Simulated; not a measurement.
# The band structure of AlN

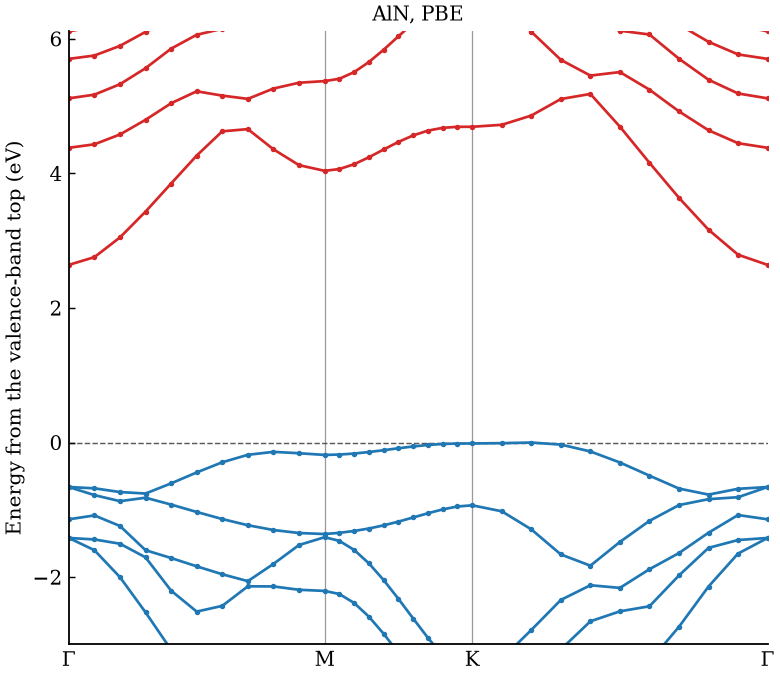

Two layers of AlN, a = 3.133 Å in the plane. The bands below were calculated with the PBE functional (a plane-wave cutoff of 420 eV and 9 × 9 × 1 k-points). Dots are the computed points. Zero is the top of the valence band.

Along this path the valence-band top lies between K and Γ (about 20 % of the way from K) and the conduction-band bottom at Γ. That makes an indirect gap of 2.64 eV. Vertical transitions start at 3.30 eV, at Γ. Gaps from PBE tend to fall short of measured ones, often by a third or more.

```
point  highest filled (eV)  lowest empty (eV)  difference (eV)
    Γ                −0.66               2.64             3.30
    M                −0.18               4.04             4.22
    K                −0.01               4.69             4.71
```

The run (SCF and bands, PBE, AlN, 4 atoms, k-mesh 9×9×1, cutoff 420 eV) took 3.3 s on 4 threads of Arm Neoverse V1, shared host.
